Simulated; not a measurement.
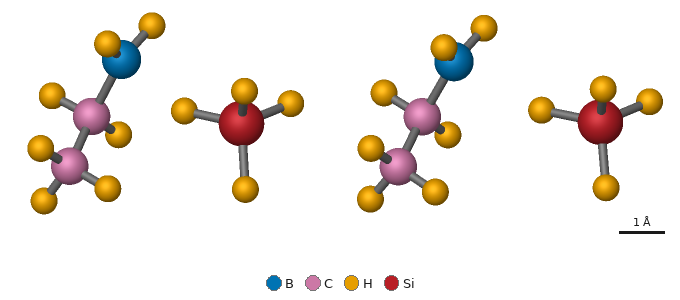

Two geometries of C₂H₁₁BSi, drawn at one scale. One is the start of a relaxation, the other its converged end. A ball-and-stick model, seen at a tilt.

Method: RKS B3LYP/def2-SVP. Set-up: no spin polarisation; force threshold 0.03 eV/Å; at most 50 steps.

Which geometry has the lower energy?

The right one is the relaxed one. The run was meant to prepare an end point of a later path (reaction) calculation, from a guessed geometry; whether the relaxed structure still is that end point isn't judged here. The largest move after the best rigid fit is that of an H atom, 0.50 Å. Largest moves by element: H 0.50 Å, Si 0.45 Å, C 0.27 Å, B 0.19 Å. Among the contacts that change: H–Si 1.454 → 1.493 Å, B–C 1.584 → 1.560 Å. Among the angles between lasting bonds that change: B–C–H 101.0° → 98.9°. Over 8 accepted moves (9 points after the start) the energy falls by 1.92 kcal/mol. The largest force component goes from 0.67 to 0.021 eV/Å. The line search rejected the trial step at point 5 of the run, counted from 0.

Run time: the B3LYP/def2-SVP relaxation behind this (15 atoms in its input) took 17 s (wall time) on 2 threads of Intel Xeon 6975P-C (Granite Rapids), with a peak memory of 0.26 GiB. The host was shared with other jobs. The program was a development build.
